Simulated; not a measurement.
# 4-layer 2H-CrTe2 (2H stacking) in a perpendicular field

What dipole does a perpendicular field induce in the 4-layer 2H-CrTe2 (2H stacking), and does the gap follow? A positive field points along +c.

Program: an electronic-structure code. Level of theory: plane-wave DFT, LDA, built-in PAW, in the first sound run; inputs show where later runs differ. Results are calculated unless marked as measured.

## Step 1: Set-up

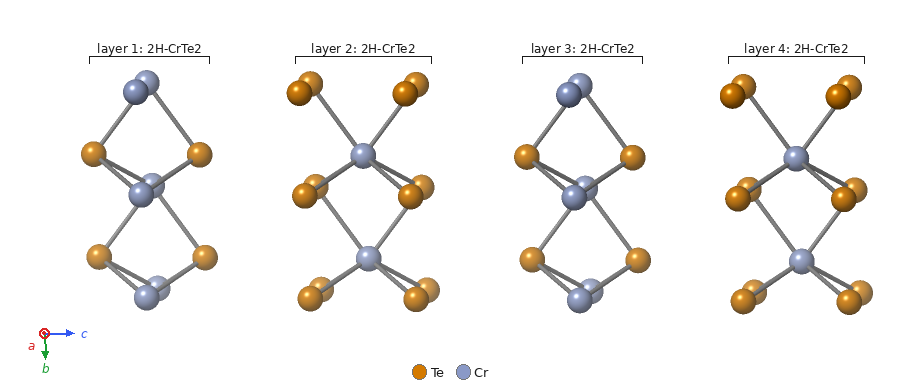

Start, viewed from the side, with the c axis across the page; tellurium orange, chromium light blue. 1×2×1 cells are drawn. Bonds to atoms that aren't drawn are left out. Some periodic images of atoms are drawn too.

The cell holds 12 atoms: 8 Te and 4 Cr. Cell: a = 3.690 Å, b = 3.690 Å, c = 76.022 Å, α = 90.0°, β = 90.0°, γ = 120.0°. Regions: layer 1: 2H-CrTe2, 3 atoms (2 Te and 1 Cr); layer 2: 2H-CrTe2, 3 atoms (2 Te and 1 Cr); layer 3: 2H-CrTe2, 3 atoms (2 Te and 1 Cr); layer 4: 2H-CrTe2, 3 atoms (2 Te and 1 Cr). Vacuum lies along c.

## Step 2: Relaxation

The starting cell is a guess, so the in-plane lattice and the atoms are relaxed first, with the slab cut off from its images along the normal.

The input, input.yaml:

```yaml
crystal:
  lattice:
    - [3.69, 0.0, 0.0]
    - [-1.845, 3.19563374, 0.0]
    - [0.0, 0.0, 76.0215079912]
  atoms:
    - { symbol: Te, position: [0.3333333333, 0.6666666667, 0.3518741039] }
    - { symbol: Cr, position: [0.0, 0.0, 0.3726272899] }
    - { symbol: Te, position: [0.3333333333, 0.6666666667, 0.393380476] }
    - { symbol: Te, position: [0.0, 0.0, 0.4367892439] }
    - { symbol: Cr, position: [0.3333333333, 0.6666666667, 0.45754243] }
    - { symbol: Te, position: [0.0, 0.0, 0.478295616] }
    - { symbol: Te, position: [0.3333333333, 0.6666666667, 0.521704384] }
    - { symbol: Cr, position: [0.0, 0.0, 0.54245757] }
    - { symbol: Te, position: [0.3333333333, 0.6666666667, 0.5632107561] }
    - { symbol: Te, position: [0.0, 0.0, 0.606619524] }
    - { symbol: Cr, position: [0.3333333333, 0.6666666667, 0.6273727101] }
    - { symbol: Te, position: [0.0, 0.0, 0.6481258961] }
  periodic: [true, true, false]
kpoints:
  mp_grid: { grid: [12, 12, 1] }
hamiltonian:
  xc: lda
scf:
  occupations: { method: fermi_dirac, width: 0.05 }
  convergence: { dr2_threshold: 1.0e-09 }
relax:
  f_tol: 0.004
  max_steps: 90
  cell: {}
output:
  write_potential: true
  write_density: true
  volumetric_format: npy
```

Launch:

```sh
> dft run input.yaml --threads 4 --pin off --max-ram 12288MiB --backend cpu --events-out ev --progress --plain --runs-dir out
```

Numbers of over 12 decimals in the logs are rounded to 6 here.

The program printed:

```text
Warning: relax.cell: scf.convergence.dr2_threshold = 1e-9 eV is looser than the 1.1345924668e-10 eV advised for a relaxation that steers and ends on the stress (1e-10 eV for each atom of the cell: 12, times the square of relax.cell.stress_2d_tol = 0.05 N/m over 32.5 Å (the atoms' height at the walk's start and 5 Å past either face), 1.537e-2 GPa, over a crystal's default 0.05). What an SCF threshold leaves in a stress goes as its square root, and in the free energy as the threshold itself, and one threshold admits the most on a small cell: [figures from the program's tests cut] Set scf.convergence.dr2_threshold to 1.1345924668e-10 eV or tighter. [rest of the remark cut]
Engine: dft, aarch64-unknown-linux-gnu
Pseudopotentials: kind: paw
Pseudopotential: Te, paw, valence charge 16, recommended cutoff 420 eV (normal), Te.paw
Pseudopotential: Cr, paw, valence charge 14, recommended cutoff 420 eV (normal), Cr.paw
Functional definition: SPW92
  exchange = slater_x
  correlation = pw_c
Crystal: 12 atoms, lattice volume = 896.437 Å³
Basis set: ecut = 420 eV, 17583 PW (Γ)
Bands: 111, of which v1, the nominal top of the filled ones, is band 92 counted from 1 (91 counted from 0)
Symmetry: 12 space group operations
Space group: P-3m1 (ITA 164), of the structure as read, at distance tolerance 9.6e-5 Å
k-points: 19 of 144
Non-local potential: Te, projectors of the file, l = 0: 2, l = 1: 2, l = 2: 2, l = 3: 2
Non-local potential: Cr, projectors of the file, l = 0: 3, l = 1: 2, l = 2: 3, l = 3: 1
PAW form: soft (Blöchl's): semilocal exchange-correlation on the pseudo side does not see the compensation charge
PAW frozen core: Te, regenerated for the run's functional, and the local potential with it (the file was generated under x = pbe(κ = 0.804, μ = 0.219515), c = pbe(β = 0.066725))
PAW frozen core: Cr, regenerated for the run's functional, and the local potential with it (the file was generated under x = pbe(κ = 0.804, μ = 0.219515), c = pbe(β = 0.066725))
PAW one-centre angular grid: Te, 590 points (default); XC on 64 Gauss nodes
PAW one-centre angular grid: Cr, 590 points (default); XC on 64 Gauss nodes
Initial density: superposition of atomic densities (neutral atoms: chi_scale 0, normalization atom), corrected by the library's trained network
Initial wavefunctions: pseudopotential atomic-orbital guess
Functional: x = slater, c = lda
SCF iter   1: F=—  HF=-67909.286796 eV  |F-HF|=—  |Δ(HF+E_count)|=         —  Δρ=5.64e-3  dr2=9.08e-1  ethr=1.77e-3  ⟨swp⟩=14.1  Hψ=12599  notcnv=0  defer=26
preconditioner: auto → LDOS  [metal: Δε(μ)=0.044 eV  Ē_g=6.325 eV  σ=0.050 eV  W_gap=0.21  n_scr=152 (ndim 8)  ℏωp=10.5 eV  f_vac=0.655  D(μ)=6.64/eV (n_scr^D=28)  β→1.0]
SCF iter   2: F=—  HF=-67909.459585 eV  |F-HF|=—  |Δ(HF+E_count)|=   1.73e-1  Δρ=1.21e-2  dr2=3.67e0  ethr=4.93e-4  ⟨swp⟩=4.1  Hψ=3953  notcnv=0  defer=63  recentre
SCF iter   3: F=—  HF=-67909.263566 eV  |F-HF|=—  |Δ(HF+E_count)|=   1.96e-1  Δρ=3.68e-3  dr2=3.40e-1  ethr=4.93e-4  ⟨swp⟩=3.8  Hψ=3623  notcnv=0  defer=56
SCF iter   4: F=—  HF=-67909.254402 eV  |F-HF|=—  |Δ(HF+E_count)|=   9.16e-3  Δρ=7.50e-4  dr2=2.27e-2  ethr=1.85e-4  ⟨swp⟩=2.2  Hψ=3305  notcnv=0  defer=57
SCF iter   5: F=—  HF=-67909.252616 eV  |F-HF|=—  |Δ(HF+E_count)|=   1.79e-3  Δρ=2.92e-4  dr2=1.48e-3  ethr=1.23e-5  ⟨swp⟩=2.9  Hψ=2793  notcnv=0  defer=57
SCF iter   6: F=—  HF=-67909.252671 eV  |F-HF|=—  |Δ(HF+E_count)|=   5.56e-5  Δρ=9.17e-5  dr2=7.92e-5  ethr=8.06e-7  ⟨swp⟩=3.0  Hψ=2892  notcnv=0  defer=57
SCF iter   7: F=—  HF=-67909.252804 eV  |F-HF|=—  |Δ(HF+E_count)|=   1.33e-4  Δρ=5.27e-5  dr2=4.88e-5  ethr=4.31e-8  ⟨swp⟩=3.0  Hψ=3583  notcnv=0  defer=57
SCF iter   8: F=—  HF=-67909.252821 eV  |F-HF|=—  |Δ(HF+E_count)|=   1.71e-5  Δρ=2.87e-5  dr2=1.05e-5  ethr=2.65e-8  ⟨swp⟩=2.2  Hψ=2530  notcnv=0  defer=57
SCF iter   9: F=—  HF=-67909.253077 eV  |F-HF|=—  |Δ(HF+E_count)|=   2.56e-4  Δρ=7.68e-6  dr2=8.19e-7  ethr=5.72e-9  ⟨swp⟩=2.1  Hψ=2869  notcnv=0  defer=57
SCF iter  10: F=—  HF=-67909.253079 eV  |F-HF|=—  |Δ(HF+E_count)|=   1.95e-6  Δρ=2.01e-6  dr2=3.69e-8  ethr=4.45e-10  ⟨swp⟩=2.8  Hψ=3175  notcnv=0  defer=57
SCF iter  11: F=—  HF=-67909.253079 eV  |F-HF|=—  |Δ(HF+E_count)|=   1.83e-7  Δρ=9.88e-7  dr2=1.19e-8  ethr=2.01e-11  ⟨swp⟩=3.1  Hψ=3935  notcnv=0  defer=57
SCF iter  12: F=-67909.253079 eV  HF=-67909.253079 eV  |F-HF|=6.17e-9  |Δ(HF+E_count)|=   7.72e-8  Δρ=2.61e-7  dr2=8.54e-10  ethr=1.00e-12  ⟨swp⟩=10.0  Hψ=16201  notcnv=0
SCF 1 converged in 12 iterations: F = -67909.253079 eV  dr2 = 8.54e-10
  greatest PAW one-centre occupation: 1.000 electrons in one spin orbital (limit 2), on the Cr atom at site 10 (counted from 0), in its partial waves of l = 0
relax step   1: F+E_penalty+E_count = -67909.25307903 eV  Δ(F+E_penalty+E_count) = +0.000e0 eV  max|allowed force component| = 2.393e-1 eV/Å  Δτ_max = 0.0000 Å  P = -24.906 N/m  Ω = 896.437 Å³  fix = [c, alpha, beta]  reactions: c -0.000 N/m  (12 SCF iters, accepted)
Crystal: 12 atoms, lattice volume = 811.177 Å³
Basis set: ecut = 420 eV, 15765 PW (Γ)
Initial density: handed on by an earlier stage of this run
Initial wavefunctions: those handed on with the density
iter 1 solved again at ethr=3.80e-4 eV; its pass at ethr=3.10e-3 eV (dr2=6.98e-1 eV) is discarded
SCF iter   1: F=—  HF=-67910.699456 eV  |F-HF|=—  |Δ(HF+E_count)|=         —  Δρ=8.06e-3  dr2=7.01e-1  ethr=3.80e-4  ⟨swp⟩=3.4  Hψ=13284  notcnv=0
preconditioner: auto → LDOS  [metal: Δε(μ)=0.068 eV  Ē_g=6.618 eV  σ=0.050 eV  W_gap=0.32  n_scr=128 (ndim 8)  ℏωp=11.1 eV  f_vac=0.651  D(μ)=2.89/eV (n_scr^D=18)  β→1.0]
SCF iter   2: F=—  HF=-67911.228588 eV  |F-HF|=—  |Δ(HF+E_count)|=   5.29e-1  Δρ=2.78e-2  dr2=8.27e0  ethr=3.80e-4  ⟨swp⟩=4.7  Hψ=5567  notcnv=0  defer=3  recentre
SCF iter   3: F=—  HF=-67910.628702 eV  |F-HF|=—  |Δ(HF+E_count)|=   6.00e-1  Δρ=6.14e-3  dr2=4.46e-1  ethr=3.80e-4  ⟨swp⟩=4.2  Hψ=5462  notcnv=0  defer=67
SCF iter   4: F=—  HF=-67910.605382 eV  |F-HF|=—  |Δ(HF+E_count)|=   2.33e-2  Δρ=1.73e-3  dr2=1.57e-1  ethr=2.43e-4  ⟨swp⟩=3.1  Hψ=3305  notcnv=0  defer=67
SCF iter   5: F=—  HF=-67910.593905 eV  |F-HF|=—  |Δ(HF+E_count)|=   1.15e-2  Δρ=6.28e-4  dr2=4.87e-3  ethr=8.52e-5  ⟨swp⟩=3.1  Hψ=3506  notcnv=0  defer=67
SCF iter   6: F=—  HF=-67910.593329 eV  |F-HF|=—  |Δ(HF+E_count)|=   5.76e-4  Δρ=2.15e-4  dr2=4.57e-4  ethr=2.65e-6  ⟨swp⟩=3.8  Hψ=4123  notcnv=0  defer=67
SCF iter   7: F=—  HF=-67910.593357 eV  |F-HF|=—  |Δ(HF+E_count)|=   2.82e-5  Δρ=1.36e-4  dr2=1.85e-4  ethr=2.48e-7  ⟨swp⟩=2.6  Hψ=2658  notcnv=0  defer=67
[...]
relax step  11: F+E_penalty+E_count = -67910.92107647 eV  Δ(F+E_penalty+E_count) = +5.297e-6 eV  max|allowed force component| = 1.918e-3 eV/Å  Δτ_max = 0.0015 Å  P = -0.014 N/m  Ω = 758.059 Å³  energy of the carried Pulay correction = +1.675e-2 eV  fix = [c, alpha, beta]  reactions: c -0.000 N/m  (10 SCF iters, accepted)
relax step  12: F+E_penalty+E_count = -67910.91049530 eV  Δ(F+E_penalty+E_count) = +1.058e-2 eV  max|allowed force component| = 1.521e-3 eV/Å  Δτ_max = 0.0000 Å  P = -0.110 N/m  Ω = 758.059 Å³  fix = [c, alpha, beta]  reactions: c -0.000 N/m  stress off target by 1.10e-1 N/m on what of the cell is left free  SCF on the basis re-selected at this cell (its energy is not comparable with the rows above)  (9 SCF iters)
relax step  13: F+E_penalty+E_count = -67910.91055353 eV  Δ(F+E_penalty+E_count) = -5.822e-5 eV  max|allowed force component| = 1.546e-4 eV/Å  Δτ_max = 0.0012 Å  P = -0.003 N/m  Ω = 757.738 Å³  energy of the carried Pulay correction = +4.327e-5 eV  fix = [c, alpha, beta]  reactions: c -0.000 N/m  (9 SCF iters, accepted)
iter 1 solved again at ethr=7.04e-6 eV; its pass at ethr=3.10e-3 eV (dr2=1.29e-2 eV) is discarded
SCF iter   1: F=—  HF=-67910.910504 eV  |F-HF|=—  |Δ(HF+E_count)|=         —  Δρ=1.01e-5  dr2=3.09e-7  ethr=7.04e-6  ⟨swp⟩=5.0  Hψ=18881  notcnv=0
eigensolver tolerance schedule: the retry pair's looser diagonalisation over-reported the residual by 41959.36 of it (diagonalisation noise at an unbounded share of the residual, at the tolerance the schedule requests for it); recorded, not acted on — ethr = c·dr2/N_el stays at c = 1.0e-1
SCF iter   2: F=—  HF=-67910.910501 eV  |F-HF|=—  |Δ(HF+E_count)|=   2.94e-6  Δρ=1.49e-5  dr2=1.75e-6  ethr=1.68e-10  ⟨swp⟩=6.7  Hψ=8740  notcnv=0
SCF iter   3: F=—  HF=-67910.910501 eV  |F-HF|=—  |Δ(HF+E_count)|=   4.72e-7  Δρ=1.04e-5  dr2=1.26e-6  ethr=1.68e-10  ⟨swp⟩=3.0  Hψ=4179  notcnv=0
SCF iter   4: F=—  HF=-67910.910501 eV  |F-HF|=—  |Δ(HF+E_count)|=   1.10e-7  Δρ=5.20e-6  dr2=8.86e-8  ethr=1.68e-10  ⟨swp⟩=3.0  Hψ=3269  notcnv=0
SCF iter   5: F=—  HF=-67910.910501 eV  |F-HF|=—  |Δ(HF+E_count)|=   2.80e-8  Δρ=3.86e-6  dr2=4.97e-8  ethr=4.82e-11  ⟨swp⟩=2.0  Hψ=2857  notcnv=0
SCF iter   6: F=—  HF=-67910.910501 eV  |F-HF|=—  |Δ(HF+E_count)|=   1.36e-8  Δρ=2.94e-6  dr2=2.85e-8  ethr=2.70e-11  ⟨swp⟩=2.0  Hψ=2796  notcnv=0
SCF iter   7: F=—  HF=-67910.910501 eV  |F-HF|=—  |Δ(HF+E_count)|=   1.27e-8  Δρ=1.75e-6  dr2=1.08e-8  ethr=1.55e-11  ⟨swp⟩=3.0  Hψ=4070  notcnv=0
SCF iter   8: F=-67910.910501 eV  HF=-67910.910501 eV  |F-HF|=2.98e-9  |Δ(HF+E_count)|=   6.58e-9  Δρ=2.48e-7  dr2=6.84e-10  ethr=1.00e-12  ⟨swp⟩=15.6  Hψ=19145  notcnv=0
SCF 14 converged in 8 iterations: F = -67910.910501 eV  dr2 = 6.84e-10
relax step  14: F+E_penalty+E_count = -67910.91050073 eV  Δ(F+E_penalty+E_count) = +5.280e-5 eV  max|allowed force component| = 1.571e-4 eV/Å  Δτ_max = 0.0000 Å  P = -0.004 N/m  Ω = 757.738 Å³  fix = [c, alpha, beta]  reactions: c -0.000 N/m  stress off target by 3.52e-3 N/m on what of the cell is left free  SCF on the basis re-selected at this cell (its energy is not comparable with the rows above)  (8 SCF iters)
basis re-selected at this cell: Δ(F+E_penalty+E_count) = +5.280e-5 eV, ΔP = -0.000 N/m vs the last step (what re-selecting the basis moved, of the pressure what is left beyond the Pulay correction that the steps carried, after the strain that the cell walked since its last selection, with what the two solves' SCF thresholds leave and, on support functions, any second-order correction that the steps lacked; it is no m [...]
WARN: The output density's exchange-correlation potential varies sharply where the density is thin. Do not read a vacuum level from v_tot or v_xc, or from such a field of the output density. On a cell that repeats whose density bears no net charge and no dipole along the vacuum's axis use v_es (v_loc + v_h of the components); under efield.dipole_correction with no amplitude use v_es + v_field, which holds any externa [...]
SCF converged after 8 iterations
Free energy (F): -67910.910501 eV
Harris-Foulkes:  -67910.910501 eV  (|F-HF|=2.98e-9)
Internal energy: -67910.909170 eV  (E = F + TS)
E sigma→0 (E₀):  -67910.909836 eV
Entropy (-TS):   -0.001330 eV (-0.111 meV/atom)
Fermi energy:    -4.728169 eV
--- Per-component energies (eV) ---
  E_band       = -5753.574877
  E_kinetic    = 2851.976611
  E_local      = -3135392.873625  (includes V_loc(G=0)·N_el)
  E_nonlocal   = -2096.350914
  E_hartree    = 1567239.673586
  E_xc         = -1554.414037
  E_vxc        = -1562.034415  (∫ρ·V_xc dr)
  E_paw        = -40652.208867  (= ΣΔE_a)
  E_vpaw       = -4033.618238  (= ΣTr[D̂ρ^β])
  E_aug_tail   = -0.000206  (compensation charges beyond the density's cutoff)
  E_ewald      = 1541686.398494
  E_core_change = 6.889789  (= ΣΔE_core)
  E_smearing   = -0.001330  (= −TS)
  E_closure    = 0.000000  (closes the sum)
  Σ components = -67910.910501   (vs F -67910.910501, Δ=0.00e0)
--- Forces (eV/Å), atoms counted from 1 ---
  atom   1  Te    -0.00000000    -0.00000000    -0.00015711
  atom   2  Cr     0.00000000     0.00000000    -0.00001887
  atom   3  Te     0.00000000    -0.00000000    -0.00014612
  atom   4  Te    -0.00000000     0.00000000    -0.00011249
  atom   5  Cr    -0.00000000    -0.00000000    -0.00001582
  atom   6  Te     0.00000000     0.00000000     0.00004058
  atom   7  Te     0.00000000    -0.00000000    -0.00004058
  atom   8  Cr     0.00000000     0.00000000     0.00001582
  atom   9  Te     0.00000000    -0.00000000     0.00011249
  atom  10  Te     0.00000000     0.00000000     0.00014612
  atom  11  Cr     0.00000000    -0.00000000     0.00001887
  atom  12  Te     0.00000000     0.00000000     0.00015711
  max |Σ_I F_I| component: 1.39e-17 eV/Å
--- 2D stress c σ (N/m, compression-positive) ---
       -0.003523      -0.000000      -0.000000
        0.000000      -0.003523      -0.000000
       -0.000000      -0.000000      -0.000000
  P = ½ c Tr σ = -0.0035 N/m
--- Band table (eV; the first three rows and the last of 19) ---
  k-point 0: bands = [... 88 lower, -5.6010, -5.0685, -4.9868, -4.9580, -1.7376, -1.7376, -1.7357, -1.7357, ... 15 higher]
  k-point 1: bands = [... 88 lower, -5.5665, -5.0111, -5.0033, -4.9960, -2.3393, -2.3249, -2.3100, -2.2176, ... 15 higher]
  k-point 2: bands = [... 88 lower, -5.5759, -5.2369, -5.2077, -5.1423, -3.3147, -3.2736, -3.2230, -3.1995, ... 15 higher]
  k-point 18: bands = [... 88 lower, -5.1765, -5.1320, -5.0748, -5.0320, -4.4856, -4.4856, -4.4811, -4.4811, ... 15 higher]
  the weakly bound empty levels are not read free of the cell's end (no_gap_told)
--- Relaxed structure (12 steps of the walk, 11 accepted, 2 SCFs on fresh bases) ---
  F+E_penalty+E_count = -67910.91050073 eV   max|allowed force component| = 1.571e-4 eV/Å   (the final SCF, on the basis selected at the relaxed cell)
  cell:  # Å, volume = 757.7383 Å³
    - [3.392549, 0, 0]
    - [-1.696274, 2.938033, 0]
    - [0, 0, 76.0215079912]
  atoms:
    - { symbol: Te, position: [0.333333, 0.666667, 0.344923] }
    - { symbol: Cr, position: [5.007777499750051e-18, -5.088522196306338e-17, 0.367061] }
    - { symbol: Te, position: [0.333333, 0.666667, 0.389250] }
    - { symbol: Te, position: [6.731458870576591e-18, -5.0885221963063424e-17, 0.433483] }
    - { symbol: Cr, position: [0.333333, 0.666667, 0.455663] }
    - { symbol: Te, position: [8.906304495270873e-18, -5.088522196306341e-17, 0.477842] }
    - { symbol: Te, position: [0.333333, 0.666667, 0.522158] }
    - { symbol: Cr, position: [1.0684958929251732e-17, -5.0885221963063375e-17, 0.544337] }
    - { symbol: Te, position: [0.333333, 0.666667, 0.566517] }
    - { symbol: Te, position: [1.2400889184337267e-17, -5.088522196306343e-17, 0.610750] }
    - { symbol: Cr, position: [0.333333, 0.666667, 0.632939] }
    - { symbol: Te, position: [1.455142701850815e-17, -5.088522196306341e-17, 0.655077] }
```

The job ended after 12 min (4 threads of Arm Neoverse V1, shared host; peak memory 3 GiB).

Step by step:

```tsv
step	energy less that of the first step (eV)	largest force component (eV/Å)	volume (Å³)
1	0.0000	0.2393	896.44
2	-1.3405	0.4380	811.18
3	-1.3186	1.2997	736.07
4	-1.6055	0.1291	772.28
5	-1.6375	0.0980	765.75
6	-1.6605	0.0334	758.13
7	-1.6662	0.0114	759.36
8	-1.6676	0.0299	758.23
9	-1.6679	0.0090	758.33
10	-1.6680	0.0043	757.99
11	-1.6680	0.0019	758.06
12*	-1.6574	0.0015	758.06
13	-1.6575	0.0002	757.74
14*	-1.6574	0.0002	757.74
```

Relaxation steps marked * repeat the geometry before them on a plane-wave basis chosen anew for their cell, so energy and pressure can jump there. Relaxation step 3 was tried and not accepted.

The run keeps the 12 symmetry operations that it works with, so distortions that break them were not tested.

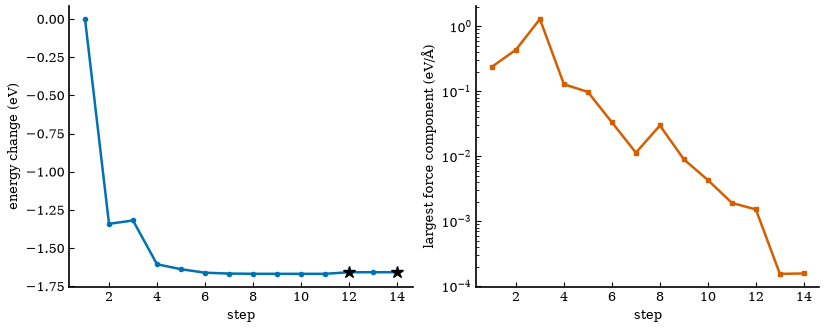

Energy and largest force along the relaxation. Stars mark steps on a basis chosen anew.

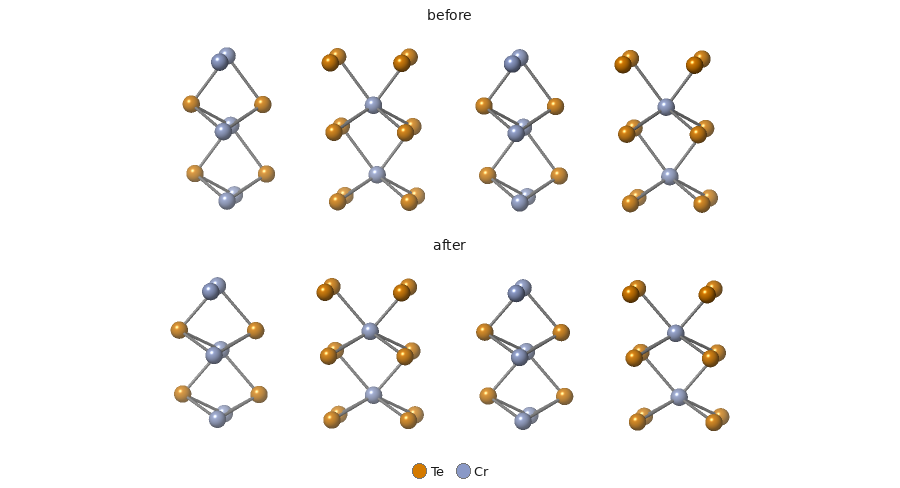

Before and after, at one scale. Bonds to atoms that aren't drawn are left out.

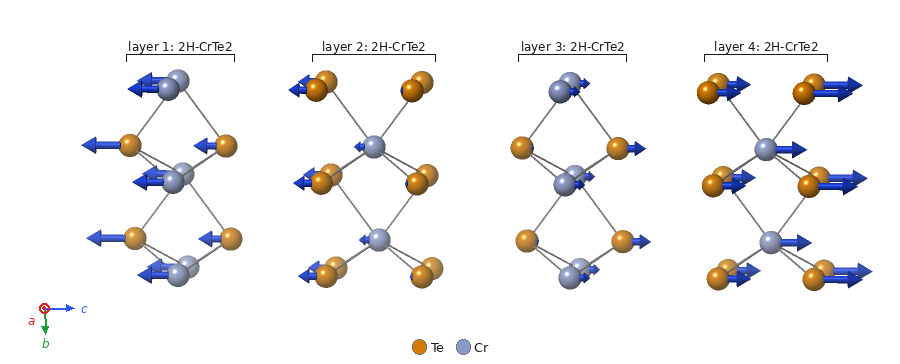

Displacements in the relaxation, exaggerated, measured against the changing cell; the longest in the cell stands for 0.53 Å. Bonds to atoms that aren't drawn are left out. 1×2×1 cells are drawn. Some periodic images of atoms are drawn too.

```tsv
cell as run	before	after	change
a (Å)	3.690	3.393	-8.1 %
b (Å)	3.690	3.393	-8.1 %
```

The atoms that moved most (Å, along periodic axes as changes of fractional coordinates times the final cell, across vacuum about the mean position):

```tsv
atom	dx	dy	dz	length
Te12	0.000	0.000	0.528	0.528
Te1	0.000	0.000	-0.528	0.528
Cr2	0.000	0.000	-0.423	0.423
Cr11	0.000	0.000	0.423	0.423
Te3	0.000	0.000	-0.314	0.314
Te10	0.000	0.000	0.314	0.314
Te9	0.000	0.000	0.251	0.251
Te4	0.000	0.000	-0.251	0.251
```

This step gave:

```yaml
energy_at_zero_smearing: -67910.9098 eV
```

The lattice constant a goes from 3.690 to 3.393 Å.

[end of part 1 of 4]

[Logs are printed without paths, hosts, clocks, repeated set-up lines and the standing remarks that a program may print on its own settings, such as how far it seeks lower states.]

[Hosts, paths, dates, database ids (printed as entryN), source tags and the programs' standing remarks are cut or masked in the printed files.]

[Maps of the electrostatic potential energy from the program leave out the sawtooth potential of an applied field or a dipole correction, so their vacuum need not be flat; planar profiles and work functions include it.]
